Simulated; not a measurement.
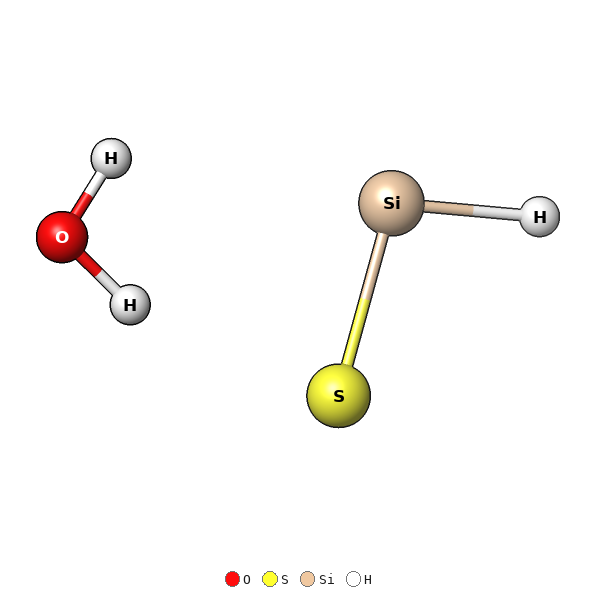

State: charge −1, singlet. The computed structure is the end point of a PBE0-D4/def2-TZVPD optimisation. No frequency run is at hand to confirm it as a minimum. Method: RKS PBE0-D4/def2-TZVPPD.

Question: Give the HOMO energy (Kohn–Sham orbital) at this level.

Answer: −0.88 eV.

Time and hardware: the PBE0-D4/def2-TZVPPD run behind this (6 atoms in its input) needed 1.3 s on 2 threads of AMD EPYC 9R45. The host was shared with other jobs. The program was a development build.
